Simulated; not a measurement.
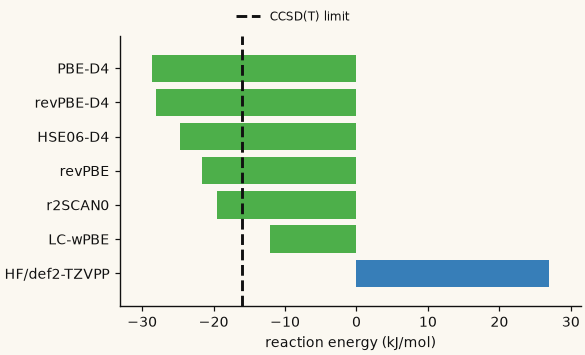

Electronic reaction energy of SbPH₄O (P[O][SbH2]) + GaPH₄ ([PH2][GaH2]) → GaP₂H₅ (P[PH][GaH2]) + SbH₃O ([OH][SbH2]) (SMILES in brackets) at several levels (functionals in def2-TZVPP unless a basis is named), isolated molecules at PBE0-D4 triple-zeta geometries, minima by their frequencies, no zero-point or thermal terms. The line is frozen-core CCSD(T) at the basis limit (MP2 extrapolated from triple and quadruple zeta, plus CCSD(T) less MP2 in a smaller set). No dispersion term is added to revPBE, r2SCAN0 and LC-wPBE. Core potentials past Kr. The limit lies 4.5 kJ/mol from CCSD(T)/def2-TZVPP, so the line itself is uncertain by a part of that.

> Which level comes closest to the line (CCSD(T) limit), and which misses most?

Closest r2SCAN0 (−19.5 kJ/mol), against −16.0 kJ/mol; farthest HF/def2-TZVPP (26.9 kJ/mol).

> What do zero-point energy and temperature add?

Zero-point change 6.5 kJ/mol; at 298.15 K and 1 bar the CCSD(T) limit plus thermal terms gives an enthalpy of reaction of −10.1 and a free energy of −4.9 kJ/mol (harmonic PBE0-D4 modes, ideal gas).

Note: no scalar relativity up to krypton; outer-core shells are correlated without core-valence functions, which makes the correlated values less sure; spin-orbit coupling is left out, and with Sb it can shift these values.
